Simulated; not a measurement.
```sh
dft run in.yaml --threads 2 --pin off --events-out ev --progress --plain --max-ram 4352MiB
```

```yaml
crystal:
  periodic: [false, false, false]
  atoms:
    - {symbol: Li, position_ang: [-1.359337, 0.042959, 1.191029]}
    - {symbol: Si, position_ang: [0.083395, 0.357100, -0.754111]}
    - {symbol: C, position_ang: [0.620121, 0.603249, 0.917243]}
    - {symbol: N, position_ang: [-1.027354, -1.085902, -0.356174]}
    - {symbol: H, position_ang: [1.275146, 1.440126, 1.145834]}
    - {symbol: H, position_ang: [0.656498, -0.150046, 1.723458]}
    - {symbol: H, position_ang: [-0.535815, -1.908878, -0.016052]}
    - {symbol: H, position_ang: [-1.600628, -1.386308, -1.132732]}
basis:
  gaussian: {orbitals: def2-TZVPP}
hamiltonian: {xc: {name: wB97M-V}}
```

Describe the molecule in this file.

Formula CH₄LiNSi. The point group is C1. Coordination, clear cases only: 1 Li trigonal pyramidal; 1 Si trigonal pyramidal.

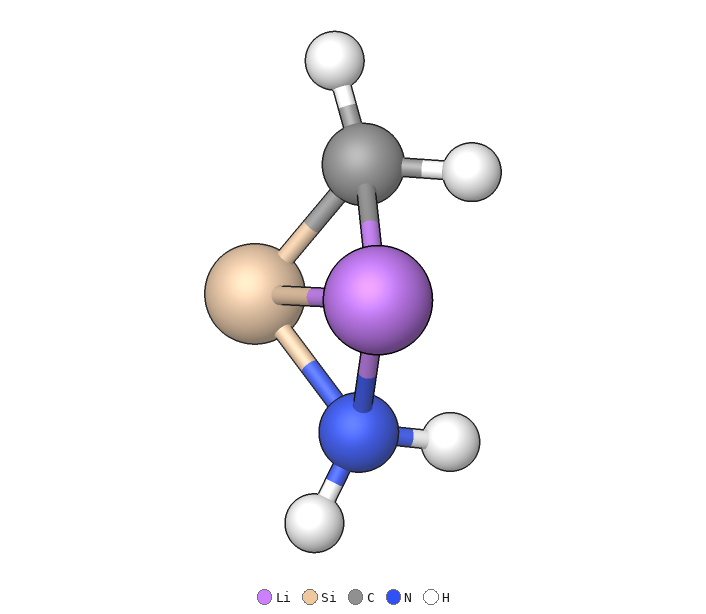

Time and hardware: the wB97M-V/def2-TZVPP run behind this (8 atoms in its input) needed 5.5 s (wall time) on 2 threads of Intel Xeon Platinum 8488C. The host was shared, so the time is rough. The program was a development build.
